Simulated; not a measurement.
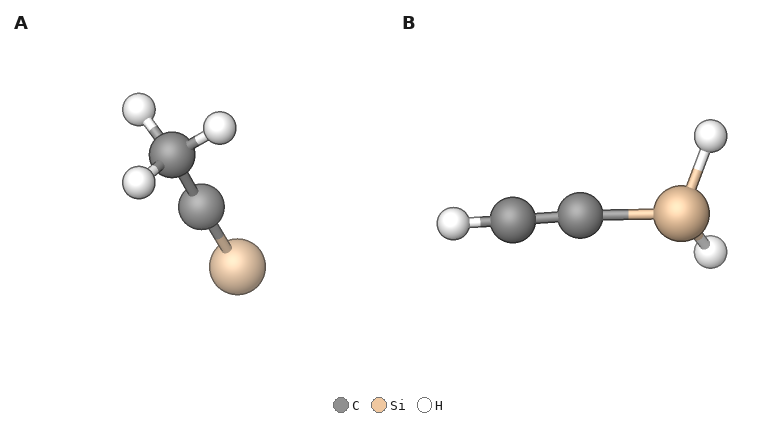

2 stationary structures of one formula. State: neutral, doublet. Geometries: PBE0-D4/def2-TZVP. Electronic energies: r2SCAN-D4/def2-TZVPP, without zero-point energy. No frequency run is at hand to confirm each as a minimum.

> Which is lowest in energy, and by how much?

B is lowest (Cs); A lies 10.7 kcal/mol above it.

Of two timed runs behind this (r2SCAN-D4/def2-TZVPP; inputs of 6 atoms), the shorter took 4.3 s of wall time and the longer 21 s, on 2 threads of Arm Neoverse V1. The hosts were shared with other jobs. The program was a development build.
